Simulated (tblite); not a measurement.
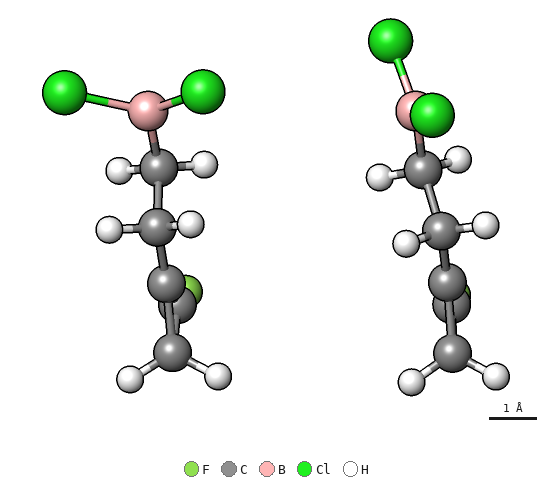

Two geometries of C5H6BCl2F, drawn at one scale. One is the start of a relaxation, the other its converged end. A ball-and-stick model, seen from a free direction.

These are results of tblite, GFN2-xTB geometry optimisation, gas phase, not measurements. 

Which one is relaxed?

The right one is the relaxed one. The largest move after the best rigid fit is that of a Cl atom, 1.76 Å. By element the largest moves are Cl 1.76 Å, H 0.62 Å, C 0.31 Å, B 0.22 Å, F 0.18 Å. Among the contacts that change: B–Cl 1.862 → 1.720 Å, C–C 1.348 → 1.294 Å, C–F 1.374 → 1.323 Å, C–H 1.122 → 1.085 Å. Among the angles between lasting bonds that change: C–C–C 153.2° → 144.3°, C–C–B 107.2° → 115.5°, C–C–C 144.9° → 152.8°. Over 134 geometry steps the energy falls by 85.5 kJ/mol.

Cost: the GFN2-xTB geometry optimisation behind this (15 atoms in its input) took 1.9 s on one thread of Arm Neoverse N1, with a peak memory of 0.18 GiB. The host was shared with other jobs, which can slow a run.
